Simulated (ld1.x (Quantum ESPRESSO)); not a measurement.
**Pseudopotential generation for Bk (part 2 of 2)**

Continued. System: berkelium (Bk, Z = 97), core [Rn], reference valence 5f8 6d1 7s2 7p0, valence charge 11. Method: PAW potential, PBE, non-relativistic, made with ld1.x (Quantum ESPRESSO) 7.5.

## Log, continued
```
     ------------------------ End of All-electron run ------------------------

     Computing logarithmic derivative in   4.68356

       Warning: n=1, l=0 expected 0 nodes, found 1
       Setting wfc to zero for this iteration
       (This warning will only be printed once per wavefunction)

       Zero norm: self consistency problem; state:  3 (l=  0, j=0.0)

       Warning: n=4, l=3 expected 0 nodes, found 1
       Setting wfc to zero for this iteration
       (This warning will only be printed once per wavefunction)

       Zero norm: self consistency problem; state:  3 (l=  0, j=0.0)
       Zero norm: self consistency problem; state:  1 (l=  3, j=0.0)
       Zero norm: self consistency problem; state:  3 (l=  0, j=0.0)
       Zero norm: self consistency problem; state:  1 (l=  3, j=0.0)

       Warning: n=3, l=2 expected 0 nodes, found 1
       Setting wfc to zero for this iteration
       (This warning will only be printed once per wavefunction)

       Zero norm: self consistency problem; state:  3 (l=  0, j=0.0)
       Zero norm: self consistency problem; state:  1 (l=  3, j=0.0)
       Zero norm: self consistency problem; state:  3 (l=  0, j=0.0)
       Zero norm: self consistency problem; state:  1 (l=  3, j=0.0)
       Zero norm: self consistency problem; state:  2 (l=  2, j=0.0)
       Zero norm: self consistency problem; state:  3 (l=  0, j=0.0)
       Zero norm: self consistency problem; state:  1 (l=  3, j=0.0)
       Zero norm: self consistency problem; state:  2 (l=  2, j=0.0)
       Zero norm: self consistency problem; state:  3 (l=  0, j=0.0)
       Zero norm: self consistency problem; state:  1 (l=  3, j=0.0)
       Zero norm: self consistency problem; state:  2 (l=  2, j=0.0)
       Zero norm: self consistency problem; state:  3 (l=  0, j=0.0)
       Zero norm: self consistency problem; state:  1 (l=  3, j=0.0)
       Zero norm: self consistency problem; state:  2 (l=  2, j=0.0)
       Zero norm: self consistency problem; state:  3 (l=  0, j=0.0)
       Zero norm: self consistency problem; state:  1 (l=  3, j=0.0)
       Zero norm: self consistency problem; state:  2 (l=  2, j=0.0)
       Zero norm: self consistency problem; state:  3 (l=  0, j=0.0)
       Zero norm: self consistency problem; state:  1 (l=  3, j=0.0)
       Zero norm: self consistency problem; state:  2 (l=  2, j=0.0)
       Zero norm: self consistency problem; state:  3 (l=  0, j=0.0)
       Zero norm: self consistency problem; state:  1 (l=  3, j=0.0)
       Zero norm: self consistency problem; state:  2 (l=  2, j=0.0)
       Zero norm: self consistency problem; state:  3 (l=  0, j=0.0)
       Zero norm: self consistency problem; state:  1 (l=  3, j=0.0)
       Zero norm: self consistency problem; state:  2 (l=  2, j=0.0)
       Zero norm: self consistency problem; state:  3 (l=  0, j=0.0)
       Zero norm: self consistency problem; state:  1 (l=  3, j=0.0)
       Zero norm: self consistency problem; state:  2 (l=  2, j=0.0)
       Zero norm: self consistency problem; state:  3 (l=  0, j=0.0)
       Zero norm: self consistency problem; state:  1 (l=  3, j=0.0)
       Zero norm: self consistency problem; state:  2 (l=  2, j=0.0)
       Zero norm: self consistency problem; state:  3 (l=  0, j=0.0)
       Zero norm: self consistency problem; state:  1 (l=  3, j=0.0)
       Zero norm: self consistency problem; state:  2 (l=  2, j=0.0)
       Zero norm: self consistency problem; state:  3 (l=  0, j=0.0)
       Zero norm: self consistency problem; state:  1 (l=  3, j=0.0)
       Zero norm: self consistency problem; state:  2 (l=  2, j=0.0)
       Zero norm: self consistency problem; state:  3 (l=  0, j=0.0)
       Zero norm: self consistency problem; state:  1 (l=  3, j=0.0)
       Zero norm: self consistency problem; state:  2 (l=  2, j=0.0)
       Zero norm: self consistency problem; state:  3 (l=  0, j=0.0)
       Zero norm: self consistency problem; state:  1 (l=  3, j=0.0)
       Zero norm: self consistency problem; state:  2 (l=  2, j=0.0)
       Zero norm: self consistency problem; state:  3 (l=  0, j=0.0)
       Zero norm: self consistency problem; state:  1 (l=  3, j=0.0)
       Zero norm: self consistency problem; state:  2 (l=  2, j=0.0)
       Zero norm: self consistency problem; state:  3 (l=  0, j=0.0)
       Zero norm: self consistency problem; state:  1 (l=  3, j=0.0)
       Zero norm: self consistency problem; state:  2 (l=  2, j=0.0)
       Zero norm: self consistency problem; state:  3 (l=  0, j=0.0)
       Zero norm: self consistency problem; state:  1 (l=  3, j=0.0)
       Zero norm: self consistency problem; state:  2 (l=  2, j=0.0)
       Zero norm: self consistency problem; state:  3 (l=  0, j=0.0)
       Zero norm: self consistency problem; state:  1 (l=  3, j=0.0)
       Zero norm: self consistency problem; state:  2 (l=  2, j=0.0)
       Zero norm: self consistency problem; state:  3 (l=  0, j=0.0)
       Zero norm: self consistency problem; state:  1 (l=  3, j=0.0)
       Zero norm: self consistency problem; state:  2 (l=  2, j=0.0)
       Zero norm: self consistency problem; state:  3 (l=  0, j=0.0)
       Zero norm: self consistency problem; state:  1 (l=  3, j=0.0)
       Zero norm: self consistency problem; state:  2 (l=  2, j=0.0)
       Zero norm: self consistency problem; state:  3 (l=  0, j=0.0)
       Zero norm: self consistency problem; state:  1 (l=  3, j=0.0)
       Zero norm: self consistency problem; state:  2 (l=  2, j=0.0)
       Zero norm: self consistency problem; state:  3 (l=  0, j=0.0)
       Zero norm: self consistency problem; state:  1 (l=  3, j=0.0)
       Zero norm: self consistency problem; state:  2 (l=  2, j=0.0)
       Zero norm: self consistency problem; state:  3 (l=  0, j=0.0)
       Zero norm: self consistency problem; state:  1 (l=  3, j=0.0)
       Zero norm: self consistency problem; state:  2 (l=  2, j=0.0)
       Zero norm: self consistency problem; state:  3 (l=  0, j=0.0)
       Zero norm: self consistency problem; state:  1 (l=  3, j=0.0)
       Zero norm: self consistency problem; state:  2 (l=  2, j=0.0)
       Zero norm: self consistency problem; state:  3 (l=  0, j=0.0)
       Zero norm: self consistency problem; state:  1 (l=  3, j=0.0)
       Zero norm: self consistency problem; state:  2 (l=  2, j=0.0)
       Zero norm: self consistency problem; state:  3 (l=  0, j=0.0)
       Zero norm: self consistency problem; state:  1 (l=  3, j=0.0)
       Zero norm: self consistency problem; state:  2 (l=  2, j=0.0)
       Zero norm: self consistency problem; state:  3 (l=  0, j=0.0)
       Zero norm: self consistency problem; state:  1 (l=  3, j=0.0)
       Zero norm: self consistency problem; state:  2 (l=  2, j=0.0)
       Zero norm: self consistency problem; state:  3 (l=  0, j=0.0)
       Zero norm: self consistency problem; state:  1 (l=  3, j=0.0)
       Zero norm: self consistency problem; state:  2 (l=  2, j=0.0)
       Zero norm: self consistency problem; state:  3 (l=  0, j=0.0)
       Zero norm: self consistency problem; state:  1 (l=  3, j=0.0)
       Zero norm: self consistency problem; state:  2 (l=  2, j=0.0)
       Zero norm: self consistency problem; state:  3 (l=  0, j=0.0)
       Zero norm: self consistency problem; state:  1 (l=  3, j=0.0)
       Zero norm: self consistency problem; state:  2 (l=  2, j=0.0)
       Zero norm: self consistency problem; state:  3 (l=  0, j=0.0)
       Zero norm: self consistency problem; state:  1 (l=  3, j=0.0)
       Zero norm: self consistency problem; state:  2 (l=  2, j=0.0)
       Zero norm: self consistency problem; state:  3 (l=  0, j=0.0)
       Zero norm: self consistency problem; state:  1 (l=  3, j=0.0)
       Zero norm: self consistency problem; state:  2 (l=  2, j=0.0)
       Zero norm: self consistency problem; state:  3 (l=  0, j=0.0)
       Zero norm: self consistency problem; state:  1 (l=  3, j=0.0)
       Zero norm: self consistency problem; state:  2 (l=  2, j=0.0)
       Zero norm: self consistency problem; state:  3 (l=  0, j=0.0)
       Zero norm: self consistency problem; state:  1 (l=  3, j=0.0)
       Zero norm: self consistency problem; state:  2 (l=  2, j=0.0)
       Zero norm: self consistency problem; state:  3 (l=  0, j=0.0)
       Zero norm: self consistency problem; state:  1 (l=  3, j=0.0)
       Zero norm: self consistency problem; state:  2 (l=  2, j=0.0)
       Zero norm: self consistency problem; state:  3 (l=  0, j=0.0)
       Zero norm: self consistency problem; state:  1 (l=  3, j=0.0)
       Zero norm: self consistency problem; state:  2 (l=  2, j=0.0)
       Zero norm: self consistency problem; state:  3 (l=  0, j=0.0)
       Zero norm: self consistency problem; state:  1 (l=  3, j=0.0)
       Zero norm: self consistency problem; state:  2 (l=  2, j=0.0)
       Zero norm: self consistency problem; state:  3 (l=  0, j=0.0)
       Zero norm: self consistency problem; state:  1 (l=  3, j=0.0)
       Zero norm: self consistency problem; state:  2 (l=  2, j=0.0)
       Zero norm: self consistency problem; state:  3 (l=  0, j=0.0)
       Zero norm: self consistency problem; state:  1 (l=  3, j=0.0)
       Zero norm: self consistency problem; state:  2 (l=  2, j=0.0)
       Zero norm: self consistency problem; state:  3 (l=  0, j=0.0)
       Zero norm: self consistency problem; state:  1 (l=  3, j=0.0)
       Zero norm: self consistency problem; state:  2 (l=  2, j=0.0)
       Zero norm: self consistency problem; state:  3 (l=  0, j=0.0)
       Zero norm: self consistency problem; state:  1 (l=  3, j=0.0)
       Zero norm: self consistency problem; state:  2 (l=  2, j=0.0)
       Zero norm: self consistency problem; state:  3 (l=  0, j=0.0)
       Zero norm: self consistency problem; state:  1 (l=  3, j=0.0)
       Zero norm: self consistency problem; state:  2 (l=  2, j=0.0)
       Zero norm: self consistency problem; state:  3 (l=  0, j=0.0)

 %%%%%%%%%%%%%%%%%%%%%%%%%%%%%%%%%%%%%%%%%%%%%%%%%%%%%%%%%%%%%%%%%%%%%%%%%%%%%%
     Error in routine run_pseudo (1):
     Errors in PS-KS equation
 %%%%%%%%%%%%%%%%%%%%%%%%%%%%%%%%%%%%%%%%%%%%%%%%%%%%%%%%%%%%%%%%%%%%%%%%%%%%%%

     stopping ...
```

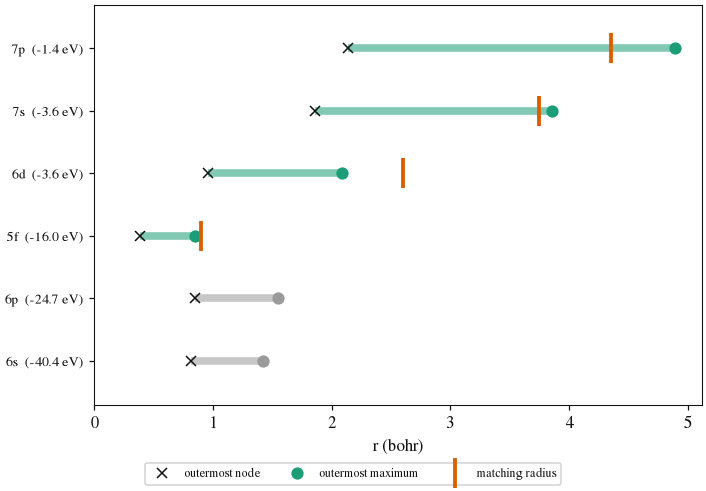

Outer shells of the all-electron reference atom: each bar runs from the outermost node (or the nucleus) to the outermost maximum of u(r); the tick is the radius chosen for the pseudo-wave. Shells without a tick have no pseudo-wave of their own. Levels, nodes and maxima are from ld1.x, non-relativistic.

- Radii against the shells: 5f: 0.90 bohr, outside the maximum; 6d: 2.60 bohr, outside the maximum; 7s: 3.75 bohr, between node and maximum; 7p: 4.35 bohr, between node and maximum.

Outcome of the run: ended with an error.

Time and hardware: the run behind this lasted 1.5 s of wall time on one thread (processor not recorded).
